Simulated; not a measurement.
**Single-point calculation of BSiH$_{4}$**

System: BSiH$_{4}$, multiplicity 2.
Method: wB97M-V/def2-TZVPP, UKS.

The geometry was optimised with r2SCAN/def2-SVP.

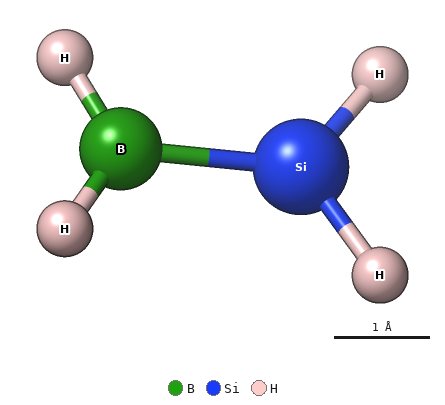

Figure 1. The structure (ball-and-stick view, seen at a tilt). Bond lengths as drawn: B–H 1.21 Å, B–Si 1.93 Å and H–Si 1.49 Å.

**The input**
```yaml
crystal:
  periodic: [false, false, false]
  atoms:
    - symbol: B
      position_ang: [-0.031087, -1.232999, 0.237703]
    - symbol: Si
      position_ang: [0.234294, 0.681336, 0.224483]
    - symbol: H
      position_ang: [-1.106730, -1.687717, 0.541864]
    - symbol: H
      position_ang: [0.879068, -1.967396, -0.059891]
    - symbol: H
      position_ang: [-0.811693, 1.686255, 0.573074]
    - symbol: H
      position_ang: [1.513348, 1.359221, -0.135832]
basis:
  gaussian:
    orbitals: def2-TZVPP
magnetization:
  spin_polarized: true
  initial_magnetization: 1
hamiltonian:
  xc: {name: wB97M-V}
```

Machine: 1 thread of Arm Neoverse V2, 112 GiB of memory available, shared host.

Run as:
```bash
dft run molecule.yaml --threads 1 --pin off --max-ram 3480MiB --events-out events.jsonl --progress --plain --runs-dir runs
```

**What the program printed**
```
Functional definition: wB97M-V
  name "wB97M-V"
  parameter omega = 0.3/bohr
  parameter cx = 0.15
  parameter cx01 = 1.007
  parameter cx10 = 0.259
  parameter css00 = 0.443
  parameter css04 = -1.437
  parameter css10 = -4.535
  parameter css20 = -3.390
  parameter css43 = 4.278
  parameter cos00 = 1.000
  parameter cos10 = 1.358
  parameter cos20 = 2.924
  parameter cos21 = -8.812
  parameter cos60 = -1.390
  parameter cos61 = 9.142
  parameter b = 6.0
  parameter c = 0.01
  gx(w, u) = 1 - cx + cx01*u + cx10*w
  gss(w, u) = css00 + css04*u^4 + css10*w + css20*w^2 + css43*w^4*u^3
  gos(w, u) = cos00 + cos10*w + (cos20 + cos21*u)*w^2 + (cos60 + cos61*u)*w^6
  exchange = spin_sum(e_x_unif_sr(omega)*gx(b97_w, b97_u_x)) + cx*exact_x_sr(omega) + exact_x_lr(omega)
  correlation = spin_sum(e_c_pw_mod_same_spin*gss(b97_w, b97_u_same))
      + integral(e_c_pw_mod_opposite_spin*gos(b97_w_opposite, b97_u_opposite)) + vv10(b, c)
696 factors; their error is unknown
182 factors; integrals over basis functions are off by at most 1.3e-5 eV
mean field evaluation 1: about -8614.7558 eV, gradient 1.2e1 eV
mean field evaluation 2: about -8615.5382 eV, gradient 7.1e0 eV
mean field evaluation 4: about -8615.8746 eV, gradient 3.4e-1 eV
mean field evaluation 8: about -8615.8822 eV, gradient 2.0e-1 eV
mean field evaluation 16: about -8615.8825 eV, gradient 1.4e-4 eV
mean field -8615.88247058 eV, -316.6278407391 hartree, gradient 3.1e-5 eV, S^2 0.751824; 0 other end points of the search recorded, 0 dependent functions left out
reference -8615.88251929 eV, -316.6278425288 hartree; 12, 11 occupied and 117, 118 virtual orbitals, 696 factors
Total energy: -8615.88251929 eV, -316.6278425288 hartree
```

**Results in brief**

| quantity | value |
| --- | --- |
| outcome | converged |
| total energy | −316.627843 hartree |
| basis functions | 129 |
| ⟨S²⟩ | 0.752 |
| SCF solution under orbital rotations | stable |
| wall time | 12 s |
| peak memory | 0.32 GiB |
